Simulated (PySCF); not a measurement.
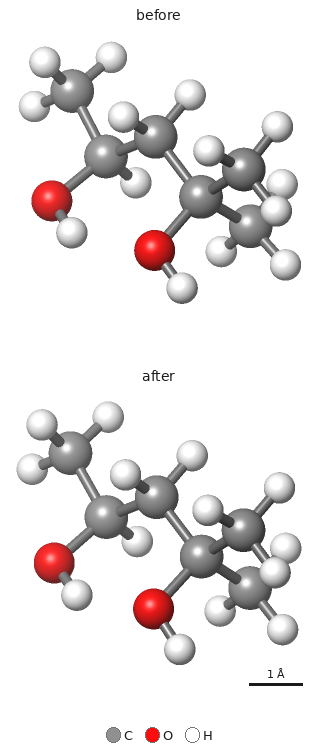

The structure of C₆H₁₄O₂ before (top) and after (bottom) a relaxation, at one scale.

Style: ball-and-stick. Shown from a free direction.

The start comes from GFN2-xTB.

These are results of PySCF, PBE0-D3(BJ)/def2-SVP geometry optimisation, gas phase, not measurements. 

> What changed between the two?

The largest move after the best rigid fit is that of an H atom, 0.10 Å. By element the largest moves are H 0.10 Å, O 0.05 Å, C 0.04 Å. Near-neighbour distances that change, for instance: C–H 1.089 → 1.102 Å, C–C 1.527 → 1.517 Å, C–H 1.104 → 1.113 Å, C–C 1.536 → 1.529 Å. Over 8 geometry steps the energy falls by 5.88 kJ/mol. Largest force component: 0.88 eV/Å at the start, 0.011 eV/Å at the end. The run took of the order of 110 core-seconds on a shared host.
